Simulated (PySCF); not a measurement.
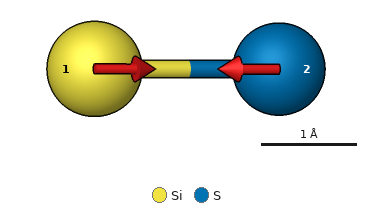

This is a relaxation of SiS. The starting structure is drawn; red arrows show the displacements, 10 times their true length. The two geometries are superimposed by the best rigid fit.

The picture is a ball-and-stick view, seen at a tilt.

The start comes from GFN2-xTB. Its atoms were then displaced at random by about 0.03 Å.

Theory: PBE0-D3(BJ)/def2-SVP geometry optimisation, gas phase in PySCF 2.14.0, density-fitted response routines. 

What happened in the run?

Answer. The energy falls by 25.4 kJ/mol in 3 geometry steps. The largest moves after the best rigid fit, 0.070 Å, are those of Si1 and S2. Largest moves by element: Si 0.070 Å, S 0.070 Å. Near-neighbour distances that change, for instance: Si1–S2 2.080 → 1.940 Å. The run took 1.9 s on 1 thread of Intel(R) Xeon(R) Platinum 8259CL CPU @ 2.50GHz, on a shared host.
